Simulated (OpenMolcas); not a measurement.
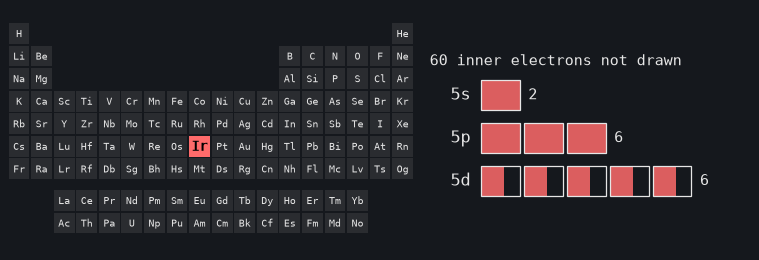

Left, the place of iridium in the periodic table; right, the outer shells of the leading configuration of the lowest level: a box for each of the 2l + 1 orbitals, shaded by the share of the shell that is filled, with the electron count at the right.

Multiconfigurational calculation: Ir³⁺ complex (part 1 of 2)

System: Ir³⁺ with 6 ligands (O; octahedron, 2.106 Å), embedded in MgO by model potentials and point charges, whose field is part of the energies.
Method: state-averaged CASSCF, active space 6 electrons in the shell 5d, basis ANO-RCC-VTZP on the metal and ANO-RCC-VDZP on the ligands, DKH2 scalar Hamiltonian, spin-orbit coupling by RASSI with atomic mean-field integrals (OpenMolcas).

The input:
```
&GATEWAY
Basis set
Ir.ANO-RCC-VTZP.
Ir1 0.0 0.0 0.0 Angstrom
End of basis
Basis set
O.ANO-RCC-VDZP.
L1 2.106000 0.000000 0.000000 Angstrom
L2 0.000000 2.106000 0.000000 Angstrom
L3 0.000000 0.000000 2.106000 Angstrom
End of basis
Basis set
Mg.EMB-AIMP.Pascual.10s4p.1s1p.ECP.MgO.
PseudoCharge
* 3 symmetry-unique lattice sites within 7.6 angstrom
End of basis
Basis set
Mg.EMB-AIMP.Pascual.0s.0s.ECP.MgO.
PseudoCharge
* 40 symmetry-unique lattice sites within 7.6 angstrom
End of basis
Basis set
O.EMB-AIMP.Pascual.0s.0s.ECP.MgO.
PseudoCharge
* 55 symmetry-unique lattice sites within 7.6 angstrom
End of basis
Symmetry
XYZ
AngMom=0.0 0.0 0.0
AMFI
RICD
XField
997 Angstrom 0
* Evjen-weighted lattice charges
&SEWARD
&RASSCF
FileOrb=start.orb
Symmetry=1
Spin=5
nActEl=6 0 0
Inactive=30 34
Ras2=5 0
CIRoot=5 5 1
SDav=5
CIMx=300
Iter=150 100
PrWF=0.3
OrbListing=Nothing
MaxOrb=0
LevShft=1.0
>>> COPY $Project.JobIph JOB001
&RASSCF
FileOrb=start.orb
Symmetry=1
Spin=3
nActEl=6 0 0
Inactive=30 34
Ras2=5 0
CIRoot=45 45 1
SDav=45
CIMx=300
Iter=150 100
PrWF=0.3
OrbListing=Nothing
MaxOrb=0
LevShft=1.0
>>> COPY $Project.JobIph JOB002
&RASSCF
FileOrb=start.orb
Symmetry=1
Spin=1
nActEl=6 0 0
Inactive=30 34
Ras2=5 0
CIRoot=50 50 1
SDav=50
CIMx=300
Iter=150 100
PrWF=0.3
OrbListing=Nothing
MaxOrb=0
LevShft=1.0
>>> COPY $Project.JobIph JOB003
&RASSI
NrOfJobIphs=3 5 45 50
1 2 3 4 5
1 2 3 4 5 6 7 8 9 10 11 12 13 14 15 16 17 18 19 20 21 22 23 24 25 26 27
28 29 30 31 32 33 34 35 36 37 38 39 40 41 42 43 44 45
1 2 3 4 5 6 7 8 9 10 11 12 13 14 15 16 17 18 19 20 21 22 23 24 25 26 27
28 29 30 31 32 33 34 35 36 37 38 39 40 41 42 43 44 45 46 47 48 49 50
IphNames
JOB001
JOB002
JOB003
EJob
SpinOrbit
DIPRint=1.0
SOCoupling=1000.0
Subsets=2
Property=9
'ANGMOM' 1 'ANGMOM' 2 'ANGMOM' 3 'MLTPL  1' 1 'MLTPL  1' 2 'MLTPL  1' 3
'AMFI' 1 'AMFI' 2 'AMFI' 3
SOProperty=3
'ANGMOM' 1 'ANGMOM' 2 'ANGMOM' 3
```

The file start.orb holds starting orbitals from an earlier step. A driver script formed the levels outside the program, from RASSI's spin-orbit matrix and the active-space energies, averaged over the components of each term or state.

Run as:
```bash
OMP_NUM_THREADS=1 MOLCAS_MEM=2457 MOLCAS_PROJECT=a pymolcas a.inp > a.log  # once for each step of the input, in one work folder
```

Log (extracts):
```
--- SEWARD ---
Basis set label: IR.ANO-RCC...8S7P5D3F1G.

      Electronic valence basis set:
      ------------------
      Associated Effective Charge  77.000000 au
      Associated Actual Charge     77.000000 au
      Nuclear Model: Point charge

      Shell  nPrim  nBasis  Cartesian Spherical Contaminant
         s      24       8        X
         p      21       7        X
         d      15       5                 X
         f      11       3                 X
         g       4       1                 X
                  Relativistic Douglas-Kroll-Hess integrals:
                    - DKH order of Hamiltonian: 2
                    - DKH order of Properties : 0
                  Atomic mean-field integrals
--- RASSCF ---
Wave function specifications:
      -----------------------------

      Number of closed shell electrons         128
      Number of electrons in active shells       6
      Max number of holes in RAS1 space          0
      Max nr of electrons in RAS3 space          0
      Number of inactive orbitals               64
      Number of active orbitals                  5
      Number of secondary orbitals             123
      Spin quantum number                      2.0
      State symmetry                             1
Orbital specifications:
      -----------------------

      Symmetry species                           1   2
                                                ag  au
      Frozen orbitals                            0   0
      Inactive orbitals                         30  34
      Active orbitals                            5   0
      RAS1 orbitals                              0   0
      RAS2 orbitals                              5   0
      RAS3 orbitals                              0   0
      Secondary orbitals                        61  62
      Deleted orbitals                           0   0
      Number of basis functions                 96  96
      Number of CSFs                             5
      Number of root(s) required                 5
      Iter CI   SX   CI       RASSCF       Energy    max ROT     max BLB   max BLB  Level Ln srch  Step   QN
          iter iter root      energy       change     param      element    value   shift minimum  type update
 Nr of preliminary CI iterations:   1
      Total energies have been shifted. Add               -18000.00 au
        1   1   11    0  -267.51247444    0.00E+00  -8.08E-02   21  58 2 -4.41E-01*  1.35   0.00    SX    NO
        2   1   12    0  -269.18454682   -1.67E+00* -9.59E-02   22  42 2  2.26E-01*  1.04   0.00    SX    NO
        3   1   12    0  -269.59764735   -4.13E-01* -6.52E-02   22  42 2  8.31E-02*  0.84   0.00    SX    NO
        4   1   12    0  -269.66926730   -7.16E-02* -3.26E-02   18  45 1  3.48E-02*  0.76   0.00    SX    NO
        5   1   12    0  -269.68905128   -1.98E-02* -3.31E-02   18  45 1  2.00E-02*  0.74   2.24    LS   YES
        6   1   11    0  -269.69752840   -8.48E-03* -1.13E-02   31  46 1 -1.24E-02*  0.72   1.22    QN   YES
        7   1   11    0  -269.69947122   -1.94E-03* -5.54E-03   31  46 1 -6.73E-03*  0.72   1.51    LS   YES
        8   1   11    0  -269.69971749   -2.46E-04*  2.72E-03   13  48 2  8.50E-03*  0.72   1.04    QN   YES
        9   1   10    0  -269.69995133   -2.34E-04* -6.44E-04   18  53 2 -2.43E-03*  0.72   1.00    QN   YES
       10   1    9    0  -269.69998072   -2.94E-05* -1.93E-04   18  53 2  5.56E-04*  0.72   0.98    QN   YES
       11   1    8    0  -269.69998271   -1.99E-06* -1.10E-04   27  42 2  1.53E-04*  0.72   1.57    LS   YES
       12   1    8    0  -269.69998306   -3.52E-07* -8.97E-05    8  56 2  1.89E-04*  0.72   0.99    QN   YES
       13   1    7    0  -269.69998321   -1.46E-07* -5.14E-05   15  57 1  3.86E-05   0.72   1.57    LS   YES
       14   1    7    0  -269.69998323   -2.17E-08* -5.38E-05    8  56 2 -7.27E-05   0.72   1.00    QN   YES
       15   1    6    0  -269.69998325   -2.28E-08*  4.07E-05    7  55 2 -2.50E-05   0.72   1.59    QN   YES
       16   1    5    0  -269.69998327   -1.57E-08* -1.27E-05   18  45 1  1.15E-05   0.72   1.04    QN   YES
       17   1    5    0  -269.69998327   -2.26E-09  -3.78E-06   22  42 2  5.72E-06   0.72   1.05    QN   YES
      Convergence after 17 iterations
       18   1    5    0  -269.69998327   -2.00E-10  -3.78E-06   22  42 2  1.67E-06   0.72   1.05    QN   YES
      Natural orbitals and occupation numbers for root  1
      sym 1:   2.000000   1.000000   1.000000   1.000000   1.000000
      Natural orbitals and occupation numbers for root  2
      sym 1:   1.000000   1.000000   1.000000   2.000000   1.000000
      Natural orbitals and occupation numbers for root  3
      sym 1:   1.000000   2.000000   1.000000   1.000000   1.000000
::    RASSCF root number  1 Total energy: -18269.75509844
::    RASSCF root number  2 Total energy: -18269.75509844
::    RASSCF root number  3 Total energy: -18269.75509844
::    RASSCF root number  4 Total energy: -18269.61731051
::    RASSCF root number  5 Total energy: -18269.61731051
--- RASSCF ---
Wave function specifications:
      -----------------------------

      Number of closed shell electrons         128
      Number of electrons in active shells       6
      Max number of holes in RAS1 space          0
      Max nr of electrons in RAS3 space          0
      Number of inactive orbitals               64
      Number of active orbitals                  5
      Number of secondary orbitals             123
      Spin quantum number                      1.0
      State symmetry                             1
Orbital specifications:
      -----------------------

      Symmetry species                           1   2
                                                ag  au
      Frozen orbitals                            0   0
      Inactive orbitals                         30  34
      Active orbitals                            5   0
      RAS1 orbitals                              0   0
      RAS2 orbitals                              5   0
      RAS3 orbitals                              0   0
      Secondary orbitals                        61  62
      Deleted orbitals                           0   0
      Number of basis functions                 96  96
      Number of CSFs                            45
      Number of root(s) required                45
      Iter CI   SX   CI       RASSCF       Energy    max ROT     max BLB   max BLB  Level Ln srch  Step   QN
          iter iter root      energy       change     param      element    value   shift minimum  type update
 Nr of preliminary CI iterations:   1
      Total energies have been shifted. Add               -18000.00 au
        1   1   10    0  -269.60689553    0.00E+00   1.14E-02   23  33 1  1.04E-02*  0.72   0.00    SX    NO
        2   1   10    0  -269.60832949   -1.43E-03*  6.99E-03   34  49 1 -6.64E-03*  0.72   0.00    SX    NO
        3   1   10    0  -269.60890574   -5.76E-04*  4.86E-03   26  34 1 -4.11E-03*  0.72   0.00    SX    NO
        4   1    9    0  -269.60915039   -2.45E-04* -3.35E-03   26  34 1 -2.83E-03*  0.72   0.00    SX    NO
        5   1    9    0  -269.60925708   -1.07E-04* -4.91E-03   26  34 1 -1.96E-03*  0.71   2.50    LS   YES
        6   1    8    0  -269.60933580   -7.87E-05* -2.07E-03   22  45 1 -7.04E-04*  0.71   1.35    QN   YES
        7   1    8    0  -269.60934355   -7.75E-06*  4.65E-04   22  45 1 -3.73E-04*  0.71   1.14    QN   YES
        8   1    7    0  -269.60934456   -1.01E-06*  4.32E-04   23  33 1 -2.17E-04*  0.71   1.93    LS   YES
        9   1    7    0  -269.60934495   -3.91E-07* -3.33E-04   23  33 1 -1.59E-04*  0.71   1.07    QN   YES
       10   1    7    0  -269.60934519   -2.37E-07* -1.10E-04   19  38 2  5.52E-05   0.71   1.19    QN   YES
       11   1    6    0  -269.60934521   -2.60E-08* -9.57E-06   19  48 2  2.91E-05   0.71   0.87    QN   YES
       12   1    5    0  -269.60934523   -1.20E-08* -8.45E-06   32  44 2 -9.23E-06   0.71   1.04    QN   YES
       13   1    4    0  -269.60934523   -2.89E-09  -1.46E-06   13  46 2 -3.07E-06   0.71   1.02    QN   YES
      Convergence after 13 iterations
       14   1    4    0  -269.60934523   -1.16E-10  -1.46E-06   33  48 1  7.96E-07   0.71   1.02    QN   YES
      Natural orbitals and occupation numbers for root  1
      sym 1:   1.984266   1.012529   0.012572   1.989380   1.001253
      Natural orbitals and occupation numbers for root  2
      sym 1:   1.989674   1.815126   0.828328   1.181665   0.185207
      Natural orbitals and occupation numbers for root  3
      sym 1:   1.186316   1.989712   0.189933   1.810447   0.823592
::    RASSCF root number  1 Total energy: -18269.82215723
::    RASSCF root number  2 Total energy: -18269.82215723
::    RASSCF root number  3 Total energy: -18269.82215723
::    RASSCF root number  4 Total energy: -18269.79905435
::    RASSCF root number  5 Total energy: -18269.79905435
::    RASSCF root number  6 Total energy: -18269.79905435
::    RASSCF root number  7 Total energy: -18269.69178992
::    RASSCF root number  8 Total energy: -18269.69178992
::    RASSCF root number  9 Total energy: -18269.69178992
::    RASSCF root number 10 Total energy: -18269.68982616
::    RASSCF root number 11 Total energy: -18269.68982616
::    RASSCF root number 12 Total energy: -18269.68982616
::    RASSCF root number 13 Total energy: -18269.67824092
::    RASSCF root number 14 Total energy: -18269.67824092
::    RASSCF root number 15 Total energy: -18269.67703939
::    RASSCF root number 16 Total energy: -18269.67703939
::    RASSCF root number 17 Total energy: -18269.67703939
::    RASSCF root number 18 Total energy: -18269.66683868
::    RASSCF root number 19 Total energy: -18269.66683868
::    RASSCF root number 20 Total energy: -18269.66683868
::    RASSCF root number 21 Total energy: -18269.62724929
::    RASSCF root number 22 Total energy: -18269.60873108
::    RASSCF root number 23 Total energy: -18269.60873108
::    RASSCF root number 24 Total energy: -18269.60873108
::    RASSCF root number 25 Total energy: -18269.55482982
::    RASSCF root number 26 Total energy: -18269.55482982
::    RASSCF root number 27 Total energy: -18269.54910445
::    RASSCF root number 28 Total energy: -18269.54910445
::    RASSCF root number 29 Total energy: -18269.54910445
::    RASSCF root number 30 Total energy: -18269.54608764
--- RASSCF ---
Wave function specifications:
      -----------------------------

      Number of closed shell electrons         128
      Number of electrons in active shells       6
      Max number of holes in RAS1 space          0
      Max nr of electrons in RAS3 space          0
      Number of inactive orbitals               64
      Number of active orbitals                  5
      Number of secondary orbitals             123
      Spin quantum number                      0.0
      State symmetry                             1
Orbital specifications:
      -----------------------

      Symmetry species                           1   2
                                                ag  au
      Frozen orbitals                            0   0
      Inactive orbitals                         30  34
      Active orbitals                            5   0
      RAS1 orbitals                              0   0
      RAS2 orbitals                              5   0
      RAS3 orbitals                              0   0
      Secondary orbitals                        61  62
      Deleted orbitals                           0   0
      Number of basis functions                 96  96
      Number of CSFs                            50
      Number of root(s) required                50
      Iter CI   SX   CI       RASSCF       Energy    max ROT     max BLB   max BLB  Level Ln srch  Step   QN
          iter iter root      energy       change     param      element    value   shift minimum  type update
 Nr of preliminary CI iterations:   1
      Total energies have been shifted. Add               -18000.00 au
        1   1    9    0  -269.56525542    0.00E+00  -5.04E-03   24  33 1 -4.47E-03*  0.70   0.00    SX    NO
        2   1   10    0  -269.56561325   -3.58E-04*  2.98E-03   31  46 1 -2.77E-03*  0.70   0.00    SX    NO
        3   1    9    0  -269.56575636   -1.43E-04*  2.12E-03   27  31 1 -1.79E-03*  0.70   0.00    SX    NO
        4   1    9    0  -269.56581714   -6.08E-05* -1.46E-03   27  31 1 -1.23E-03*  0.70   0.00    SX    NO
        5   1    9    0  -269.56584378   -2.66E-05* -2.16E-03   27  31 1 -8.64E-04*  0.70   2.50    LS   YES
        6   1    8    0  -269.56586365   -1.99E-05* -9.40E-04   22  45 1 -3.39E-04*  0.70   1.35    QN   YES
        7   1    7    0  -269.56586571   -2.06E-06*  2.14E-04   22  45 1 -2.11E-04*  0.70   1.13    QN   YES
        8   1    7    0  -269.56586607   -3.62E-07* -2.56E-04   22  45 1 -9.40E-05   0.70   1.28    QN   YES
        9   1    6    0  -269.56586624   -1.63E-07*  4.67E-05   13  46 2  3.66E-05   0.70   1.03    QN   YES
       10   1    6    0  -269.56586625   -1.01E-08*  6.84E-06   17  38 2  1.22E-05   0.70   1.05    QN   YES
       11   1    5    0  -269.56586626   -1.03E-08*  3.28E-06   32  43 2 -5.52E-06   0.70   1.01    QN   YES
       12   1    4    0  -269.56586626   -3.13E-10  -1.50E-06   33  44 2 -1.52E-06   0.70   1.12    QN   YES
      Convergence after 12 iterations
       13   1    4    0  -269.56586626   -1.46E-11  -1.50E-06   22  51 1  5.40E-07   0.70   1.12    QN   YES
      Natural orbitals and occupation numbers for root  1
      sym 1:   1.993754   0.009369   0.009369   1.993754   1.993754
      Natural orbitals and occupation numbers for root  2
      sym 1:   1.995796   0.015296   0.992067   1.009265   1.987576
      Natural orbitals and occupation numbers for root  3
      sym 1:   1.995995   1.132435   0.138137   0.868998   1.864434
::    RASSCF root number  1 Total energy: -18269.92738396
::    RASSCF root number  2 Total energy: -18269.79837279
::    RASSCF root number  3 Total energy: -18269.79837279
::    RASSCF root number  4 Total energy: -18269.79837279
::    RASSCF root number  5 Total energy: -18269.75652844
::    RASSCF root number  6 Total energy: -18269.75652844
::    RASSCF root number  7 Total energy: -18269.75652844
::    RASSCF root number  8 Total energy: -18269.66369341
::    RASSCF root number  9 Total energy: -18269.66369341
::    RASSCF root number 10 Total energy: -18269.66369341
::    RASSCF root number 11 Total energy: -18269.66002229
::    RASSCF root number 12 Total energy: -18269.66002229
::    RASSCF root number 13 Total energy: -18269.65632035
::    RASSCF root number 14 Total energy: -18269.63536422
::    RASSCF root number 15 Total energy: -18269.63536422
::    RASSCF root number 16 Total energy: -18269.63536422
::    RASSCF root number 17 Total energy: -18269.63408929
::    RASSCF root number 18 Total energy: -18269.63408929
::    RASSCF root number 19 Total energy: -18269.63408929
::    RASSCF root number 20 Total energy: -18269.63007797
::    RASSCF root number 21 Total energy: -18269.59933882
::    RASSCF root number 22 Total energy: -18269.59933882
::    RASSCF root number 23 Total energy: -18269.57649647
::    RASSCF root number 24 Total energy: -18269.57649647
::    RASSCF root number 25 Total energy: -18269.57649647
::    RASSCF root number 26 Total energy: -18269.54382290
::    RASSCF root number 27 Total energy: -18269.54382290
::    RASSCF root number 28 Total energy: -18269.52383906
::    RASSCF root number 29 Total energy: -18269.51761545
::    RASSCF root number 30 Total energy: -18269.51678715
```

(Continued in part 2.) Outcome of the run: converged.

The OpenMolcas run behind this (19 atoms in its input) took 99 s of wall time on one thread of Arm Neoverse V1. The host was shared, so the time is rough.
